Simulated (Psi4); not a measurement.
# C2H5N (N-methylmethanimine): MP3/aug-cc-pVDZ

What is the vertical electron affinity of C2H5N (N-methylmethanimine) at MP3/aug-cc-pVDZ? Input form: a Python script.

Program for the calculation: Psi4 1.11.

4 further runs of the same task are left out: 1 that didn't finish, 3 set aside as unsound or not needed.

## (1) The system as given

C2H5N: 8 atoms, total charge 0, spin state singlet. SMILES: `C=NC`. Geometry: relaxed at PBE0-D4/def2-TZVP.

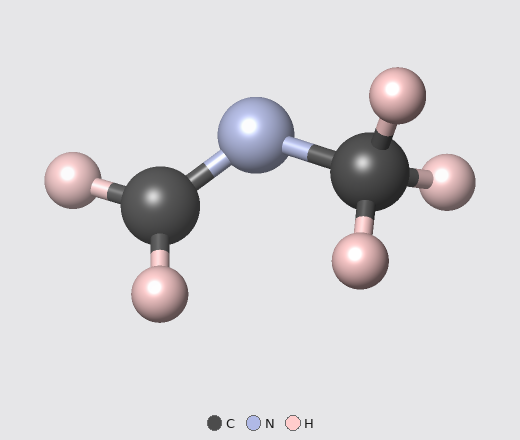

The structure, seen from a chosen angle (carbon dark grey, nitrogen light blue, hydrogen pink).

## (2) A single-point energy at MP3/aug-cc-pVDZ

calc.py

```python
import psi4

psi4.set_memory('1600 MB')
psi4.set_num_threads(1)
psi4.core.set_output_file('run.log', False)

molecule = psi4.geometry("""
C     -0.710300     0.748600    -0.789300
N      0.446000     0.313400    -0.558400
C      0.623700    -0.564000     0.568100
H     -1.585200     0.492200    -0.173900
H     -0.872600     1.413800    -1.636900
H     -0.302900    -0.759200     1.127700
H      1.036200    -1.514100     0.218000
H      1.365100    -0.130600     1.244700
symmetry c1
no_reorient
no_com
""")

options = {'basis': 'aug-cc-pVDZ', 'reference': 'rhf', 'puream': True, 'e_convergence': 1e-09, 'd_convergence': 1e-08, 'scf_type': 'pk', 'num_frozen_docc': 3, 'mp_type': 'conv'}
psi4.set_options(options)

e_tot = psi4.energy("mp3")
print('E =', round(e_tot, 9))
for k, v in sorted(psi4.core.scalar_variables().items()):
    print(f'{k:45s} {v:18.10f}')
```

Command:

```
$ python calc.py
```

run.log:

```text
[...]
  Running in c1 symmetry.
[...]
  Nuclear repulsion =   72.513254301366899
[...]
  Multiplicity = 1
[...]
  Nalpha       = 12
  Nbeta        = 12
[...]
    Number of basis functions: 114
[...]
   @RHF iter   1:  -132.97782517766476   -6.61683e-01   3.52181e-03 DIIS/ADIIS
[...]
   @RHF iter  11:  -133.08039202436299   -2.85922e-11   8.18506e-09 DIIS
[...]
    Orbital Energies [Eh]
    ---------------------
    Doubly Occupied:
       1A    -15.573373     2A    -11.279982     3A    -11.255281
       4A     -1.237303     5A     -0.962575     6A     -0.794785
       7A     -0.658041     8A     -0.632708     9A     -0.590829
      10A     -0.530628    11A     -0.420463    12A     -0.408381
[...]
  @RHF Final Energy:  -133.08039202436299
   => Energetics <=
    Nuclear Repulsion Energy =             72.5132543013668993
    One-Electron Energy =                -322.4985963966977351
    Two-Electron Energy =                 116.9049500709678568
    Total Energy =                       -133.0803920243629932
[...]
 Multipole Moments:
 ------------------------------------------------------------------------------------
     Multipole            Electronic (a.u.)      Nuclear  (a.u.)        Total (a.u.)
 ------------------------------------------------------------------------------------
 L = 1.  Multiply by 2.5417464519 to convert [e a0] to [Debye]
 Dipole X            :         -4.8238761            4.2386557           -0.5852204
 Dipole Y            :         -5.4122206            5.2978472           -0.1143734
 Dipole Z            :          8.7542441           -8.4213755            0.3328686
 Magnitude           :                                                    0.6829097
[...]
	SCS-MP2 Total Energy (a.u.)        :  -133.53992936573417
	SOS-MP2 Total Energy (a.u.)        :  -133.53887766749494
[...]
	SOS-PI-MP2 Total Energy (a.u.)     :  -133.57414579388970
[...]
	MP2 Total Energy (a.u.)            :  -133.54203276221273
[...]
	SCS-MP3 Total Energy (a.u.)        :  -133.54691758706369
[...]
	MP3 Total Energy (a.u.)            :  -133.56998564753084
[...]
```

Wall time 21 s (1 thread of Intel Xeon 6975P-C (Granite Rapids), shared host); peak memory 1.3 GiB.

## (3) The doublet anion

job.py

```python
import psi4

psi4.set_memory(1600000000)
psi4.set_num_threads(1)
psi4.set_output_file('c2h5n.out', False)

mol = psi4.geometry("""
-1 2
C
N 1 1.256878
C 2 1.438892 1 117.94198
H 1 1.099958 2 123.24716 3 0.06318
H 1 1.089614 4 117.32523 2 179.99217
H 3 1.099929 2 113.73349 1 -0.41525
H 3 1.093351 6 109.05786 2 -121.89794
H 3 1.093296 7 106.66623 6 117.66483
units angstrom
symmetry c1
""")

psi4.set_options({
    'reference': 'uhf',
    'puream': True,
    'e_convergence': 1e-09,
    'd_convergence': 1e-08,
    'scf_type': 'pk',
    'num_frozen_docc': 3,
    'maxiter': 100,
    'mp_type': 'conv',
})

E, wfn = psi4.energy("mp3/aug-cc-pVDZ", return_wfn=True)
print(f'mp3/aug-cc-pVDZ energy: {E:.10f} Eh')
```

Command:

```
$ python job.py
```

c2h5n.out:

```text
[...]
  Running in c1 symmetry.
[...]
  Nuclear repulsion =   72.513264818548194
[...]
  Multiplicity = 2
[...]
  Nalpha       = 13
  Nbeta        = 12
[...]
    Number of basis functions: 114
[...]
   @UHF iter   1:  -132.74244050242879   -4.26298e-01   5.49761e-03 ADIIS/DIIS
[...]
   @UHF iter  27:  -133.04502473516021   -1.03739e-11   6.54535e-09 DIIS
[...]
   @S^2 Observed:                7.520889733E-01
[...]
    Orbital Energies [Eh]
    ---------------------
    Alpha Occupied:
       1A    -15.444862     2A    -11.151590     3A    -11.128511
       4A     -1.109322     5A     -0.837343     6A     -0.667314
       7A     -0.530502     8A     -0.505392     9A     -0.464720
      10A     -0.403390    11A     -0.293455    12A     -0.282236
      13A      0.034503
    Alpha Virtual:
      14A      0.126156    15A      0.135754    16A      0.142875
      17A      0.171744    18A      0.203822    19A      0.204281
      20A      0.243990    21A      0.252140    22A      0.267189
      23A      0.272659    24A      0.282963    25A      0.297182
[...]
  @UHF Final Energy:  -133.04502473516021
   => Energetics <=
    Nuclear Repulsion Energy =             72.5132648185481941
    One-Electron Energy =                -325.5155504819944099
    Two-Electron Energy =                 119.9572609282860327
    Total Energy =                       -133.0450247351602115
  UHF NO Occupations:
  HONO-2 :   11  A 1.9999481
  HONO-1 :   12  A 1.9990597
[...]
 Multipole Moments:
 ------------------------------------------------------------------------------------
     Multipole            Electronic (a.u.)      Nuclear  (a.u.)        Total (a.u.)
 ------------------------------------------------------------------------------------
 L = 1.  Multiply by 2.5417464519 to convert [e a0] to [Debye]
 Dipole X            :         -0.0019279            0.0013024           -0.0006254
 Dipole Y            :          3.9109154           -2.2840585            1.6268569
 Dipole Z            :          1.9885892           -0.0760120            1.9125772
 Magnitude           :                                                    2.5108993
[...]
	SCS-MP2 Total Energy (a.u.)        :  -133.50851561200122
	SOS-MP2 Total Energy (a.u.)        :  -133.50682965218658
[...]
	SOS-PI-MP2 Total Energy (a.u.)     :  -133.54235310734245
[...]
	MP2 Total Energy (a.u.)            :  -133.51188753163058
[...]
	SCS-MP3 Total Energy (a.u.)        :  -133.51555239037296
[...]
	MP3 Total Energy (a.u.)            :  -133.54003464511752
[...]
```

On the terminal:

```text
mp3/aug-cc-pVDZ energy: -133.5400346451 Eh
```

Wall time 47 s (1 thread of Intel Xeon 6975P-C (Granite Rapids), shared host); peak memory 1.3 GiB.

## (4) Outcome

At MP3/aug-cc-pVDZ, 3 core orbitals frozen:

| quantity | value |
| --- | --- |
| singlet C2H5N: total energy | -133.56999 Eh |
| singlet C2H5N: HOMO energy (Hartree–Fock orbitals) | -11.11 eV |
| singlet C2H5N: LUMO energy (Hartree–Fock orbitals) | 0.98 eV |
| singlet C2H5N: HOMO–LUMO gap (Hartree–Fock orbitals) | 12.09 eV |
| singlet C2H5N: correlation energy (3 core orbitals frozen) | -489.6 mEh |
| doublet anion: total energy | -133.54003 Eh |
| doublet anion: HOMO energy (Hartree–Fock orbitals) (highest over α and β) | 0.94 eV |
| doublet anion: LUMO energy (Hartree–Fock orbitals) (lowest over α and β) | 3.43 eV |
| doublet anion: correlation energy (3 core orbitals frozen) | -495.0 mEh |
| doublet anion: ⟨S²⟩ of the reference determinant | 0.752 |
| vertical electron affinity (to the doublet anion) | -0.815 eV |

The anion lies 0.82 eV (18.8 kcal/mol) above the neutral: the electron isn't bound at this level, and such a value depends on the basis. The HOMO (doublet anion) lies at positive energy, 0.94 eV: the electron is unbound at this level or held by a compact basis; values depend on the basis.
